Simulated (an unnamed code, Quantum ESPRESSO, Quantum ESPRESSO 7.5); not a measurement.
# Gate doping of 1T-CdF2, 1 layer

Aim: where the induced charge goes and how the bands change when 1T-CdF2, 1 layer is doped by a gate.

Program: Quantum ESPRESSO 7.5. Level of theory: plane-wave DFT, PBE, GBRV ultrasoft pseudopotentials (geometry by the unnamed code with PAW datasets; geometry under PBE). Results are calculated unless marked as measured.

### 1. Starting point

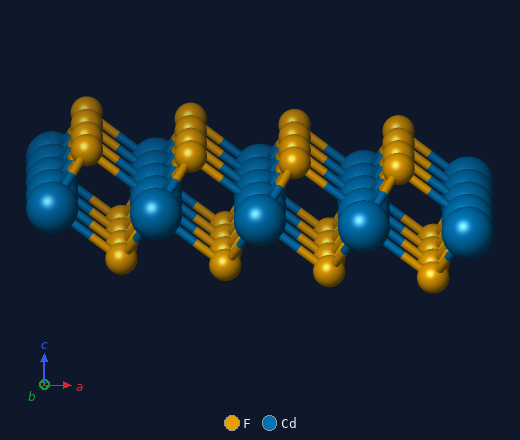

Start, viewed nearly edge on; fluorine orange, cadmium blue. 4×4×1 cells are drawn. Some periodic images of atoms are drawn too.

The cell holds 3 atoms: 2 F and 1 Cd. Its edges and angles: a = 2.723 Å, b = 2.723 Å, c = 24.334 Å, α = 90.0°, β = 90.0°, γ = 120.0°. It derives from CdF2. Vacuum lies along c.

This sheet is a model structure: its symmetry is held, and its stability is not tested here.

### 2. Geometry from the unnamed code

A relaxation in the unnamed code fixes the structure of this slab for the runs on it.

input.yaml

```yaml
crystal:
  lattice:
    - [2.723288, 0.0, 0.0]
    - [-1.361644, 2.3584365898, 0.0]
    - [0.0, 0.0, 24.3338078953]
  atoms:
    - { symbol: F, position: [0.6666666667, 0.3333333333, 0.4520459785] }
    - { symbol: Cd, position: [0.0, 0.0, 0.5] }
    - { symbol: F, position: [0.3333333333, 0.6666666667, 0.5479540215] }
kpoints:
  mp_grid: { grid: [12, 12, 1] }
hamiltonian:
  xc: pbe
scf:
  occupations: { method: fermi_dirac, width: 0.05 }
  convergence: { dr2_threshold: 1.0e-08 }
efield:
  axis: 3
  dipole_correction: true
  ramp_position: 0.97
  ramp_width: 0.04
relax:
  f_tol: 0.01
  cell: { fix: [c, alpha, beta] }
output:
  write_potential: true
  write_density: true
  volumetric_format: npy
```

Launch:

```sh
$ dft run input.yaml --threads 4 --pin off --max-ram 8192MiB --backend cpu --events-out ev --progress --plain --runs-dir out
```

Numbers of over 12 decimals in the logs are rounded to 6 here.

What it wrote:

```text
Warning: relax.cell: scf.convergence.dr2_threshold = 1e-8 eV is looser than the 3e-10 eV advised for a relaxation that steers and ends on the stress (1e-10 eV for each atom of the cell: 3). What an SCF threshold leaves in a stress goes as its square root, and in the free energy as the threshold itself, and one threshold admits the most on a small cell: [figures from the program's tests cut] Set scf.convergence.dr2_threshold to 3e-10 eV or tighter. The threshold is an SCF's pass mark: one that does not reach it within its budget of iterations ends unconverged, or closes short of it on a stop that the run arms, and scf.convergence.dr2_threshold's page says what that costs each kind of run
Engine: dft, aarch64-unknown-linux-gnu
Pseudopotentials: kind: paw
Pseudopotential: F, paw, valence charge 7, recommended cutoff 420 eV (normal), F.paw
Pseudopotential: Cd, paw, valence charge 20, recommended cutoff 420 eV (normal), Cd.paw
Functional definition: PBE
  parameter kappa = 0.804
  parameter beta = 0.066725
  exchange = pbe_x(kappa = kappa, mu = beta*pi^2/3)
  correlation = pbe_c(beta = beta)
Crystal: 3 atoms, lattice volume = 156.289 Å³
Basis set: ecut = 420 eV, 3099 PW (Γ), exchange–correlation on 40×40×360 points (8 copies of the dense FFT grid, shifted against one another)
Bands: 21, of which v1, the nominal top of the filled ones, is band 17 counted from 1 (16 counted from 0)
Symmetry: 6 space group operations
k-points: 19 of 144 (time reversal used)
Non-local potential: F, projectors of the file, l = 0: 2, l = 1: 2, l = 2: 1
Non-local potential: Cd, projectors of the file, l = 0: 3, l = 1: 2, l = 2: 2, l = 3: 1
PAW form: soft (Blöchl's): semilocal exchange-correlation on the pseudo side does not see the compensation charge
PAW one-centre angular grid: F, 110 points (default); XC on 64 Gauss nodes
PAW one-centre angular grid: Cd, 590 points (default); XC on 64 Gauss nodes
Initial density: superposition of atomic densities (neutral atoms: chi_scale 0, normalization atom), corrected by the library's trained network
Initial wavefunctions: pseudopotential atomic-orbital guess
Functional: x = pbe(κ = 0.804, μ = 0.219515), c = pbe(β = 0.066725)
SCF iter   1: F=—  HF=-9867.057638 eV  |F-HF|=—  |Δ(HF+E_count)|=         —  Δρ=4.17e-3  dr2=3.23e-2  ethr=1.77e-3  p=0.000 e·Å  D=9.14e-7 V/Å  ΔV_dip=-0.00 eV  dr2_dipole=6.87e-9  V_vac-E_F(+/−)=5.11/5.11 eV  ⟨swp⟩=8.0  Hψ=2355  notcnv=0
efield: sawtooth ramp at fractional position 0.9700 (set: `efield.ramp_position`, or a place that a band, a saddle search or an elastic batch's reference lends), width 0.0400; the density the first Hamiltonian is built on has a dipole p = 0.000 e·Å; the dipole correction subtracts the counter field D = 9.14e-7 V/Å, which shifts the + side's vacuum level by -0.00 eV against the − side's; the planar-averaged density in the ramp window peaks in size at 1.4e-6 e/Å³
preconditioner: auto → none  [insulator: Δε(μ)=4.391 eV  Ē_g=17.565 eV  σ=0.050 eV  W_gap=1.00  n_scr=16 (ndim 8)  ℏωp=15.1 eV  f_vac=0.794  D(μ)=0.00/eV (n_scr^D=0)  ε∞_Penn≈1.7]
SCF iter   2: F=—  HF=-9867.046534 eV  |F-HF|=—  |Δ(HF+E_count)|=   1.11e-2  Δρ=2.57e-3  dr2=7.70e-3  ethr=9.50e-5  p=-0.000 e·Å  D=-6.21e-5 V/Å  ΔV_dip=0.00 eV  dr2_dipole=2.29e-8  V_vac-E_F(+/−)=5.64/5.64 eV  ⟨swp⟩=3.5  Hψ=941  notcnv=0
SCF iter   3: F=—  HF=-9867.044215 eV  |F-HF|=—  |Δ(HF+E_count)|=   2.32e-3  Δρ=6.79e-4  dr2=1.15e-3  ethr=2.27e-5  p=0.000 e·Å  D=2.34e-5 V/Å  ΔV_dip=-0.00 eV  dr2_dipole=4.19e-9  V_vac-E_F(+/−)=5.77/5.77 eV  ⟨swp⟩=3.4  Hψ=842  notcnv=0
SCF iter   4: F=—  HF=-9867.044029 eV  |F-HF|=—  |Δ(HF+E_count)|=   1.86e-4  Δρ=2.03e-4  dr2=9.25e-5  ethr=3.39e-6  p=-0.000 e·Å  D=-6.07e-5 V/Å  ΔV_dip=0.00 eV  dr2_dipole=2.67e-8  V_vac-E_F(+/−)=5.96/5.96 eV  ⟨swp⟩=3.6  Hψ=766  notcnv=0
SCF iter   5: F=—  HF=-9867.044183 eV  |F-HF|=—  |Δ(HF+E_count)|=   1.54e-4  Δρ=5.00e-5  dr2=3.83e-6  ethr=2.72e-7  p=0.000 e·Å  D=5.93e-5 V/Å  ΔV_dip=-0.00 eV  dr2_dipole=1.90e-8  V_vac-E_F(+/−)=6.02/6.03 eV  ⟨swp⟩=3.4  Hψ=757  notcnv=0
SCF iter   6: F=—  HF=-9867.044199 eV  |F-HF|=—  |Δ(HF+E_count)|=   1.59e-5  Δρ=2.46e-5  dr2=9.35e-7  ethr=1.13e-8  p=-0.000 e·Å  D=-9.45e-5 V/Å  ΔV_dip=0.00 eV  dr2_dipole=6.45e-8  V_vac-E_F(+/−)=6.04/6.03 eV  ⟨swp⟩=3.2  Hψ=911  notcnv=0
SCF iter   7: F=—  HF=-9867.044199 eV  |F-HF|=—  |Δ(HF+E_count)|=   4.73e-8  Δρ=9.25e-6  dr2=8.67e-8  ethr=2.75e-9  p=0.000 e·Å  D=2.50e-5 V/Å  ΔV_dip=-0.00 eV  dr2_dipole=4.34e-9  V_vac-E_F(+/−)=6.04/6.04 eV  ⟨swp⟩=2.7  Hψ=755  notcnv=0
SCF iter   8: F=-9867.044199 eV  HF=-9867.044199 eV  |F-HF|=8.53e-10  |Δ(HF+E_count)|=   8.77e-9  Δρ=2.47e-6  dr2=6.17e-9  ethr=2.94e-11  p=-0.000 e·Å  D=-2.66e-6 V/Å  ΔV_dip=0.00 eV  dr2_dipole=6.22e-11  V_vac-E_F(+/−)=6.04/6.04 eV  ⟨swp⟩=8.5  Hψ=3206  notcnv=0
SCF 1 converged in 8 iterations: F = -9867.044199 eV  dr2 = 6.17e-9
  greatest PAW one-centre occupation: 1.002 electrons in one spin orbital (limit 2), on the Cd atom at site 1 (counted from 0), in its partial waves of l = 1
relax step   1: F+E_penalty+E_count = -9867.04419935 eV  Δ(F+E_penalty+E_count) = +0.000e0 eV  max|allowed force component| = 7.165e0 eV/Å  Δτ_max = 0.0000 Å  P = +22.416 GPa  Ω = 156.289 Å³  fix = [c, alpha, beta]  reactions: c +17.142 GPa  (8 SCF iters, accepted)
Crystal: 3 atoms, lattice volume = 172.258 Å³
Basis set: ecut = 420 eV, 3381 PW (Γ), exchange–correlation on 40×40×360 points (8 copies of the dense FFT grid, shifted against one another)
Initial density: handed on by an earlier stage of this run
Initial wavefunctions: those handed on with the density
iter 1 solved again at ethr=7.74e-4 eV; its pass at ethr=3.10e-3 eV (dr2=2.63e-1 eV) is discarded
SCF iter   1: F=—  HF=-9869.960159 eV  |F-HF|=—  |Δ(HF+E_count)|=         —  Δρ=1.51e-2  dr2=2.62e-1  ethr=7.74e-4  p=-0.000 e·Å  D=-1.70e-6 V/Å  ΔV_dip=0.00 eV  dr2_dipole=1.57e-10  V_vac-E_F(+/−)=6.51/6.51 eV  ⟨swp⟩=1.0  Hψ=2783  notcnv=0
efield: sawtooth ramp at fractional position 0.9700 (set: `efield.ramp_position`, or a place that a band, a saddle search or an elastic batch's reference lends), width 0.0400; the density the first Hamiltonian is built on has a dipole p = -0.000 e·Å; the dipole correction subtracts the counter field D = -1.70e-6 V/Å, which shifts the + side's vacuum level by +0.00 eV against the − side's; the planar-averaged density in the ramp window peaks in size at 1.1e-6 e/Å³
[...]
relax step  12: F+E_penalty+E_count = -9871.92808948 eV  Δ(F+E_penalty+E_count) = -1.123e-1 eV  max|allowed force component| = 1.933e-3 eV/Å  Δτ_max = 0.0000 Å  P = +0.445 GPa  Ω = 252.282 Å³  fix = [c, alpha, beta]  reactions: c -0.003 GPa  stress off target by 6.69e-1 GPa on what of the cell is left free  SCF on the basis re-selected at this cell (its energy is not comparable with the rows above)  (7 SCF iters)
relax step  13: F+E_penalty+E_count = -9871.94435834 eV  Δ(F+E_penalty+E_count) = -1.627e-2 eV  max|allowed force component| = 2.109e-2 eV/Å  Δτ_max = 0.0282 Å  P = +0.177 GPa  Ω = 259.280 Å³  energy of the carried Pulay correction = -4.939e-3 eV  fix = [c, alpha, beta]  reactions: c -0.019 GPa  (7 SCF iters, accepted)
relax step  14: F+E_penalty+E_count = -9871.94433736 eV  Δ(F+E_penalty+E_count) = +2.098e-5 eV  max|allowed force component| = 3.821e-2 eV/Å  Δτ_max = 0.0375 Å  P = +0.047 GPa  Ω = 265.585 Å³  energy of the carried Pulay correction = -1.051e-2 eV  fix = [c, alpha, beta]  reactions: c +0.061 GPa  (7 SCF iters, accepted)
relax step  15: F+E_penalty+E_count = -9871.94476981 eV  Δ(F+E_penalty+E_count) = -4.325e-4 eV  max|allowed force component| = 4.400e-3 eV/Å  Δτ_max = 0.0081 Å  P = -0.003 GPa  Ω = 265.403 Å³  energy of the carried Pulay correction = -1.034e-2 eV  fix = [c, alpha, beta]  reactions: c +0.011 GPa  (6 SCF iters, accepted)
iter 1 solved again at ethr=8.22e-7 eV; its pass at ethr=3.10e-3 eV (dr2=2.79e-4 eV) is discarded
SCF iter   1: F=—  HF=-9871.955464 eV  |F-HF|=—  |Δ(HF+E_count)|=         —  Δρ=2.82e-4  dr2=3.20e-5  ethr=8.22e-7  p=-0.000 e·Å  D=-7.68e-6 V/Å  ΔV_dip=0.00 eV  dr2_dipole=7.94e-11  V_vac-E_F(+/−)=6.78/6.78 eV  ⟨swp⟩=3.4  Hψ=3082  notcnv=0
efield: sawtooth ramp at fractional position 0.9700 (set: `efield.ramp_position`, or a place that a band, a saddle search or an elastic batch's reference lends), width 0.0400; the density the first Hamiltonian is built on has a dipole p = -0.000 e·Å; the dipole correction subtracts the counter field D = -7.68e-6 V/Å, which shifts the + side's vacuum level by +0.00 eV against the − side's; the planar-averaged density in the ramp window peaks in size at 2.7e-7 e/Å³
preconditioner: auto → none  [insulator: Δε(μ)=3.872 eV  Ē_g=14.481 eV  σ=0.050 eV  W_gap=1.00  n_scr=14 (ndim 8)  ℏωp=11.6 eV  f_vac=0.815  D(μ)=0.00/eV (n_scr^D=0)  ε∞_Penn≈1.6]
SCF iter   2: F=—  HF=-9871.955926 eV  |F-HF|=—  |Δ(HF+E_count)|=   4.63e-4  Δρ=1.23e-4  dr2=1.40e-5  ethr=9.40e-8  p=-0.000 e·Å  D=-1.29e-5 V/Å  ΔV_dip=0.00 eV  dr2_dipole=8.18e-11  V_vac-E_F(+/−)=6.78/6.78 eV  ⟨swp⟩=2.0  Hψ=650  notcnv=0
SCF iter   3: F=—  HF=-9871.956082 eV  |F-HF|=—  |Δ(HF+E_count)|=   1.56e-4  Δρ=7.36e-5  dr2=3.06e-6  ethr=4.11e-8  p=-0.000 e·Å  D=-7.69e-6 V/Å  ΔV_dip=0.00 eV  dr2_dipole=7.95e-11  V_vac-E_F(+/−)=6.78/6.78 eV  ⟨swp⟩=2.0  Hψ=543  notcnv=0
SCF iter   4: F=—  HF=-9871.956236 eV  |F-HF|=—  |Δ(HF+E_count)|=   1.54e-4  Δρ=6.72e-6  dr2=3.37e-8  ethr=9.01e-9  p=-0.000 e·Å  D=-1.21e-5 V/Å  ΔV_dip=0.00 eV  dr2_dipole=3.89e-11  V_vac-E_F(+/−)=6.78/6.78 eV  ⟨swp⟩=2.0  Hψ=678  notcnv=0
SCF iter   5: F=—  HF=-9871.956238 eV  |F-HF|=—  |Δ(HF+E_count)|=   1.88e-6  Δρ=3.16e-6  dr2=2.23e-8  ethr=2.94e-11  p=-0.000 e·Å  D=-3.18e-6 V/Å  ΔV_dip=0.00 eV  dr2_dipole=6.56e-10  V_vac-E_F(+/−)=6.78/6.78 eV  ⟨swp⟩=14.1  Hψ=2989  notcnv=0
SCF iter   6: F=-9871.956238 eV  HF=-9871.956238 eV  |F-HF|=1.72e-9  |Δ(HF+E_count)|=   5.05e-8  Δρ=6.34e-7  dr2=8.39e-10  ethr=2.94e-11  p=-0.000 e·Å  D=-1.17e-5 V/Å  ΔV_dip=0.00 eV  dr2_dipole=2.22e-11  V_vac-E_F(+/−)=6.78/6.78 eV  ⟨swp⟩=7.1  Hψ=2582  notcnv=0
SCF 16 converged in 6 iterations: F = -9871.956238 eV  dr2 = 8.39e-10
relax step  16: F+E_penalty+E_count = -9871.95623788 eV  Δ(F+E_penalty+E_count) = -1.147e-2 eV  max|allowed force component| = 3.305e-3 eV/Å  Δτ_max = 0.0000 Å  P = +0.016 GPa  Ω = 265.403 Å³  fix = [c, alpha, beta]  reactions: c -0.004 GPa  stress off target by 2.56e-2 GPa on what of the cell is left free  SCF on the basis re-selected at this cell (its energy is not comparable with the rows above)  (6 SCF iters)
basis re-selected at this cell: Δ(F+E_penalty+E_count) = -1.147e-2 eV, ΔP = +0.018 GPa vs the last step (what re-selecting the basis moved, of the pressure what is left beyond the Pulay correction that the steps carried, after the strain that the cell walked since its last selection, with what the two solves' SCF thresholds leave and, on support functions, any second-order correction that the steps lacked; it is no m [...]
WARN: The output density's exchange-correlation potential varies sharply where the density is thin. Do not read a vacuum level from v_tot or v_xc, or from such a field of the output density. On a cell that repeats whose density bears no net charge and no dipole along the vacuum's axis use v_es (v_loc + v_h of the components); under efield.dipole_correction with no amplitude use v_es + v_field, which holds any externa [...]
SCF converged after 6 iterations
Free energy (F): -9871.956238 eV
Harris-Foulkes:  -9871.956238 eV  (|F-HF|=1.72e-9)
Internal energy: -9871.956238 eV  (E = F + TS)
E sigma→0 (E₀):  -9871.956238 eV
Fermi energy:    -4.545984 eV
Dipole field:    D = -0.000006 V/Å  (p = -0.000009 e·Å, saw-weighted, corrected)
Work function:   Φ+ = 6.7798 eV   Φ− = 6.7796 eV
Levels:          The Fermi level and band energies are counted from a zero that moves with the ramp; work functions are not
--- Per-component energies (eV) ---
  E_band       = -919.115844
  E_kinetic    = 916.400310
  E_local      = -35079.414501  (includes V_loc(G=0)·N_el)
  E_nonlocal   = 183.627329
  E_hartree    = 17080.569361
  E_xc         = -334.598080
  E_vxc        = -423.782031  (∫ρ·V_xc dr)
  E_paw        = -4487.243829  (= ΣΔE_a)
  E_vpaw       = -677.088804  (= ΣTr[D̂ρ^β])
  E_aug_tail   = 0.004131  (compensation charges beyond the density's cutoff)
  E_efield     = 0.000000  (sawtooth field / dipole correction)
  E_vefield    = 0.000051  (∫n·V_field dr)
  E_ewald      = 11848.699041
  E_smearing   = -0.000000  (= −TS)
  E_closure    = -0.000000  (closes the sum)
  Σ components = -9871.956238   (vs F -9871.956238, Δ=0.00e0)
--- Forces (eV/Å), atoms counted from 1 ---
  atom   1  F      0.00000000     0.00000000     0.00307897
  atom   2  Cd     0.00000000     0.00000000     0.00023138
  atom   3  F      0.00000000    -0.00000000    -0.00330214
  max |Σ_I F_I| component: 8.21e-6 eV/Å
--- Stress (GPa, compression-positive) ---
        0.025608       0.000000      -0.000000
        0.000000       0.025608       0.000000
       -0.000000       0.000000      -0.004094
  P = ⅓ Tr σ = 0.0157 GPa (0.157 kbar)
--- Band table (eV; the first three rows and the last of 19) ---
  k-point 0: bands = [... 13 lower, -7.7204, -7.3736, -6.5670, -6.5670, -2.6945, 0.7059, 2.0916, 2.4711]
  k-point 1: bands = [... 13 lower, -7.6926, -7.3446, -6.6603, -6.5828, -2.4999, 0.8413, 2.1969, 2.5867]
  k-point 2: bands = [... 13 lower, -7.7359, -7.2726, -6.8893, -6.6127, -1.9685, 1.2208, 2.5105, 2.9071]
  k-point 18: bands = [... 13 lower, -8.3011, -8.0296, -6.8257, -6.8257, 1.2419, 4.3394, 4.5282, 4.5283]
--- Relaxed structure (13 steps of the walk, 13 accepted, 3 SCFs on fresh bases) ---
  F+E_penalty+E_count = -9871.95623788 eV   max|allowed force component| = 3.305e-3 eV/Å   (the final SCF, on the basis selected at the relaxed cell)
  cell:  # Å, volume = 265.4032 Å³
    - [3.548810, 0, 0]
    - [-1.774405, 3.073359, 0]
    - [0, 0, 24.3338078953]
  atoms:
    - { symbol: F, position: [0.666667, 0.333333, 0.459003] }
    - { symbol: Cd, position: [0, 0, 0.499999] }
    - { symbol: F, position: [0.333333, 0.666667, 0.540998] }
```

Run time: 26 s. Hardware: 4 threads of Arm Neoverse V2, shared host; peak memory 0.54 GiB; 95 s of CPU time.

The steps of the relaxation:

```csv
step,energy less that of the first step (eV),largest force component (eV/Å),pressure (GPa),volume (Å³)
1,0.0000,7.1654,22.42,156.29
2,-2.8111,2.3159,9.13,172.26
3,-3.6599,0.7756,3.88,188.97
4,-3.9519,0.1056,0.44,206.15
5,-3.9607,0.0057,-0.44,211.14
6,-3.9614,0.0038,-0.34,210.51
7*,-4.3931,0.0267,2.20,210.51
8,-4.6474,0.0462,1.44,227.16
9,-4.7707,0.0141,0.36,245.90
10,-4.7693,0.0098,-0.11,253.52
11,-4.7716,0.0061,-0.06,252.28
12*,-4.8839,0.0019,0.44,252.28
13,-4.9002,0.0211,0.18,259.28
14,-4.9001,0.0382,0.05,265.59
15,-4.9006,0.0044,0.00,265.40
16*,-4.9120,0.0033,0.02,265.40
```

Relaxation steps marked * repeat the geometry before them on a plane-wave basis chosen anew for their cell, so energy and pressure can jump there.

Forces are held to the 6 operations that the run works with; a distortion that breaks them can't arise in this run.

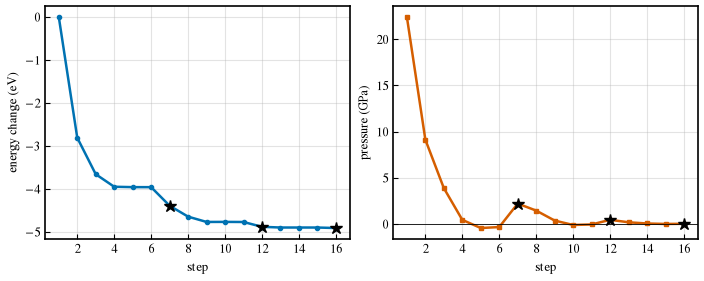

Energy and pressure along the relaxation. Stars mark steps on a basis chosen anew.

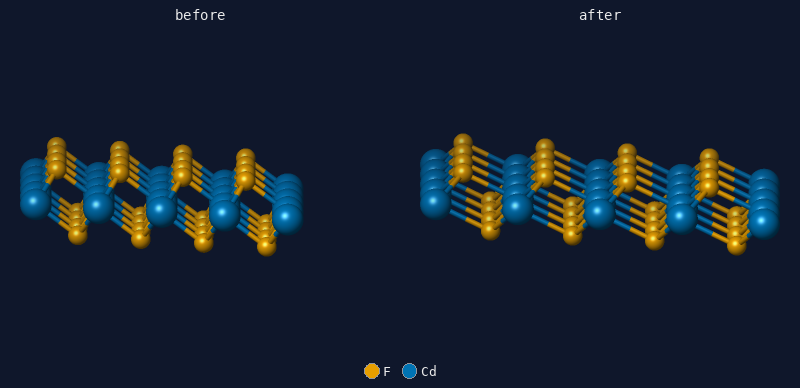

Before and after, at one scale.

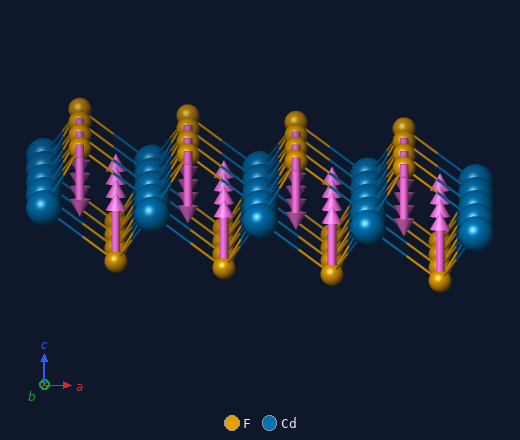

Displacements in the relaxation, exaggerated, measured against the changing cell; the longest in the cell stands for 0.17 Å. 4×4×1 cells are drawn. Some periodic images of atoms are drawn too.

```csv
cell as run,before,after,change
a (Å),2.723,3.549,+30.3 %
b (Å),2.723,3.549,+30.3 %
```

The atoms that moved most (Å, along periodic axes as changes of fractional coordinates times the final cell, across vacuum about the mean position):

```csv
atom,dx,dy,dz,length
F1,0.000,0.000,0.169,0.169
F3,0.000,0.000,-0.169,0.169
```

The relaxed structure:

```cif
data_structure
_symmetry_space_group_name_H-M 'P 1'
_symmetry_Int_Tables_number 1
_cell_length_a 3.5488
_cell_length_b 3.5488
_cell_length_c 24.3338
_cell_angle_alpha 90.000
_cell_angle_beta 90.000
_cell_angle_gamma 120.000
_cell_volume 265.40
loop_
_atom_site_label
_atom_site_type_symbol
_atom_site_fract_x
_atom_site_fract_y
_atom_site_fract_z
_atom_site_occupancy
F1 F 0.66667 0.33333 0.45900 1
Cd2 Cd 0.00000 0.00000 0.50000 1
F3 F 0.33333 0.66667 0.54100 1
```

Numbers from this step:

| Quantity | Value |
| --- | --- |
| free energy | -9871.9562 eV |
| Fermi energy | -4.546 eV |
| gap by band count | 3.873 eV |
| symmetry operations | 6 |
| dipole along the normal | -9.11e-6 e·Å |
| vacuum level at the upper face over a Fermi level inside the gap | 6.780 eV |
| vacuum level at the lower face over a Fermi level inside the gap | 6.780 eV |

(Continued in part 2 of 8.)

[Logs are printed without paths, hosts, clocks, repeated set-up lines and the standing remarks that a program may print on its own settings, such as how far it seeks lower states.]

[Hosts, paths, dates, database ids (printed as entryN), source tags and the programs' standing remarks are cut or masked in the printed files.]

[Maps of the electrostatic potential energy from the unnamed code leave out the sawtooth potential of an applied field or a dipole correction, so their vacuum need not be flat; planar profiles and work functions include it.]
